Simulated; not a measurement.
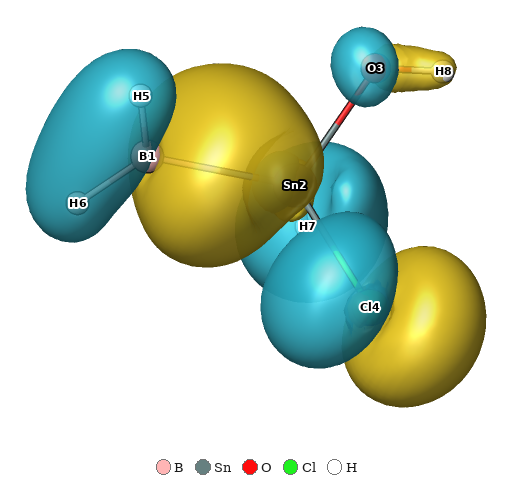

Figure. BClH$_{4}$OSn. The HOMO at ±0.08 Å⁻³ᐟ² (yellow and cyan are the two phases), seen at a tilt.

Core potentials replace the inner electrons of Sn.

The calculation used RHF/def2-SVP.

The calculation's input:

```
crystal:
  periodic: [false, false, false]
  atoms:
    - { symbol: B, position_ang: [-0.6565, 1.5057, -0.1352] }
    - { symbol: Sn, position_ang: [0.3553, -0.3967, -0.196] }
    - { symbol: O, position_ang: [-0.43451, -1.49325, -1.63014] }
    - { symbol: Cl, position_ang: [2.62661, -0.12322, -0.57838] }
    - { symbol: H, position_ang: [-0.7077, 2.2371, -1.1205] }
    - { symbol: H, position_ang: [-1.2697, 1.906, 0.8318] }
    - { symbol: H, position_ang: [0.15328, -1.20842, 1.37529] }
    - { symbol: H, position_ang: [0.07979, -2.3607, -1.56852] }
basis:
  gaussian: { orbitals: def2-SVP }
hamiltonian:
  xc: hf
relax:
  f_tol: 0.015
  max_steps: 40
output:
  orbitals: {}
```

Run with:

```sh
dft run input.yaml --threads 1 --pin off --max-ram 2048MiB --backend cpu --events-out ev --progress --plain --runs-dir out
```

The fields are those of the relaxed geometry.

Where does this orbital lie, and at what energy?

By Hirshfeld shares it lies mainly on Cl4 (about 30 %), Sn2 (about 25 %), B1 (about 25 %) and H7 (about 10 %). Its energy is −11.04 eV.

The run behind this (8 atoms in its input) took 81 s of wall time on one thread of Arm Neoverse V1. The host was shared, and the program was a development build.
